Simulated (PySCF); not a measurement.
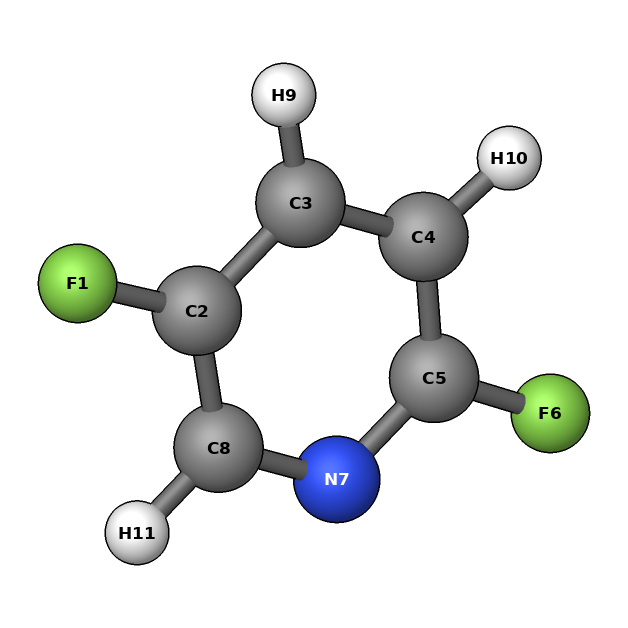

The questions are on isotropic NMR shieldings of the F atoms. The geometry was computed by an optimisation with PBE0-D3(BJ)/def2-SVP. No frequency run is at hand to confirm it as a minimum. Level of theory: GIAO PBE0/pcSseg-1 NMR shielding, non-relativistic, IEF-PCM dimethylsulfoxide (PySCF 2.14.0).

Give the isotropic NMR shieldings of the F atoms atom by atom.

```
atom  σ (ppm)
  F1    314.4
  F6    257.6
```

Timing: the PBE0/pcSseg-1 NMR shielding run behind this (11 atoms in its input) took 20 s (wall time) on one thread (processor not recorded).
